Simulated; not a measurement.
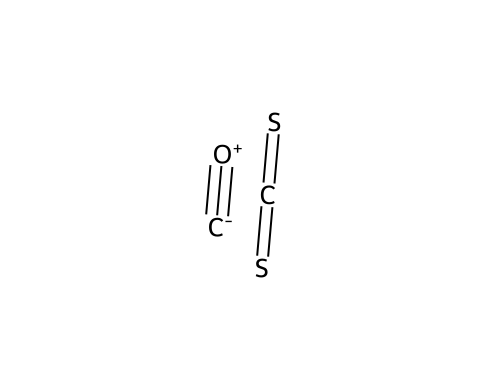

The drawing above gives the connectivity. The computed structure is the end point of a PBE-D4/def2-SVP optimisation. No frequency run is at hand to confirm it as a minimum.

Describe the 3D structure.

Formula C₂OS₂. SMILES: `S=C=S.[C-]#[O+]`. Judged by distances it falls into 2 fragments: CO, CS2. The point group is Cs. All atoms lie on one plane. Coordination: 1 C linear.

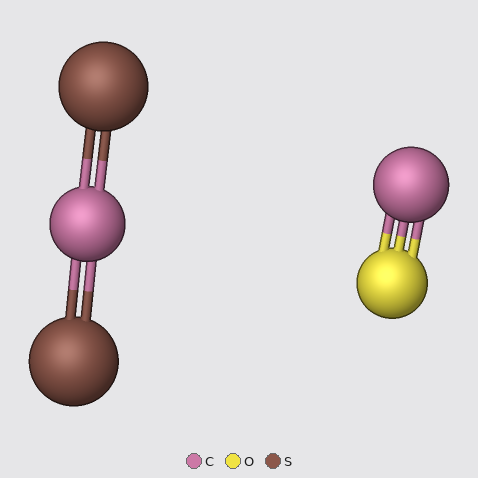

Time and hardware: the run behind this (5 atoms in its input) took 4.2 s of wall time on 4 threads of Intel Xeon Platinum 8488C. The host was shared, so the time is rough. The program was a development build.
